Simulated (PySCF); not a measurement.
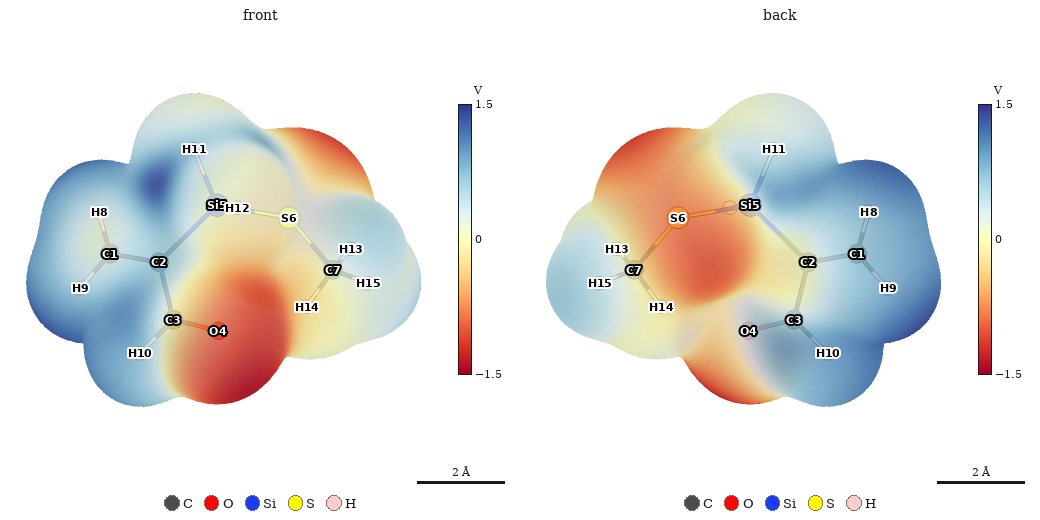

The picture shows: C₄H₈OSSi (SMILES C=C(C=O)[SiH2]SC). The electrostatic potential painted on the density surface at 0.002 e/bohr³, seen from the front and from behind; the colour scale runs from red (negative) to blue (positive).

Geometry: GFN2-xTB.

Theory: PySCF, CAM-B3LYP/def2-SVPD, SCF density, gas phase.

```yaml
atoms:
  - { symbol: C, position_ang: [1.0535, -0.8408, -2.1379] }
  - { symbol: C, position_ang: [0.8585, -0.3157, -0.9279] }
  - { symbol: C, position_ang: [1.5388, 0.9186, -0.5467] }
  - { symbol: O, position_ang: [1.3481, 1.4800, 0.5054] }
  - { symbol: Si, position_ang: [-0.3253, -1.0066, 0.3865] }
  - { symbol: S, position_ang: [-2.1249, 0.1588, 0.4711] }
  - { symbol: C, position_ang: [-1.6584, 1.4870, 1.6295] }
  - { symbol: H, position_ang: [0.5608, -1.7468, -2.4479] }
  - { symbol: H, position_ang: [1.7070, -0.3772, -2.8634] }
  - { symbol: H, position_ang: [2.2572, 1.3223, -1.2865] }
  - { symbol: H, position_ang: [-0.7774, -2.3198, -0.0500] }
  - { symbol: H, position_ang: [0.3057, -0.9992, 1.6980] }
  - { symbol: H, position_ang: [-1.5414, 1.0667, 2.6233] }
  - { symbol: H, position_ang: [-0.7353, 1.9537, 1.3028] }
  - { symbol: H, position_ang: [-2.4713, 2.2053, 1.6219] }
```

> Describe the electrostatic potential map.

The most negative region (about −1.4 V) lies over O4, the most positive (about +1.4 V) over Si5 and H9. O4 is a likely acceptor of a hydrogen bond.

> How polar is the molecule by this calculation?

Its dipole moment is 2.67 D.

Run time: the TDDFT CAM-B3LYP/def2-SVPD run behind this (15 atoms in its input) took 52 s of wall time on one thread of Intel Xeon Platinum 8488C, with a peak memory of 1 GiB. The host was shared, so the time is rough.
